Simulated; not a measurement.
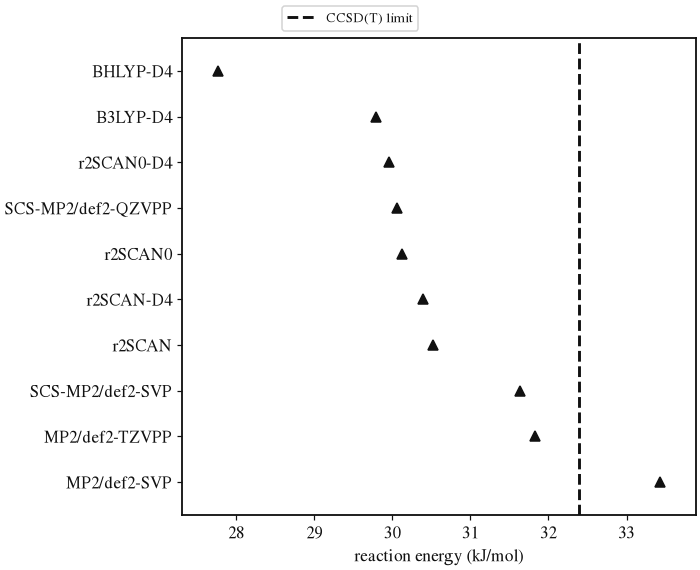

Electronic reaction energy of CH₅BTe (B[Te]C) + BH₂F (BF) → CH₄BFTe (C[Te]BF) + BH₃ (B) (SMILES in brackets) at several levels (functionals in def2-TZVPP unless a basis is named), isolated molecules at PBE0-D4 triple-zeta geometries, minima by their frequencies, no zero-point or thermal terms. The line is frozen-core CCSD(T) at the basis limit (MP2 extrapolated from triple and quadruple zeta, plus CCSD(T) less MP2 in a smaller set). No dispersion term is added to r2SCAN0 and r2SCAN. The distance of SCS-MP2/def2-QZVPP, SCS-MP2/def2-SVP, MP2/def2-TZVPP and MP2/def2-SVP to the limit includes basis error. Core potentials past Kr.

### What range do the values span, the line included?

From 27.8 kJ/mol (BHLYP-D4) to 33.4 kJ/mol (MP2/def2-SVP).

### Give the values.

```csv
level,kJ/mol,less CCSD(T) limit
BHLYP-D4,27.8,−4.6
B3LYP-D4,29.8,−2.6
r2SCAN0-D4,30.0,−2.4
SCS-MP2/def2-QZVPP,30.1,−2.3
r2SCAN0,30.1,−2.3
r2SCAN-D4,30.4,−2.0
r2SCAN,30.5,−1.9
SCS-MP2/def2-SVP,31.6,−0.8
MP2/def2-TZVPP,31.8,−0.6
MP2/def2-SVP,33.4,1.0
CCSD(T) limit,32.4,0.0
```

Caveats: outer-core shells are correlated without core-valence functions, which makes the correlated values less sure; spin-orbit coupling is left out, and with Te it can shift these values; one conformer of each flexible molecule.
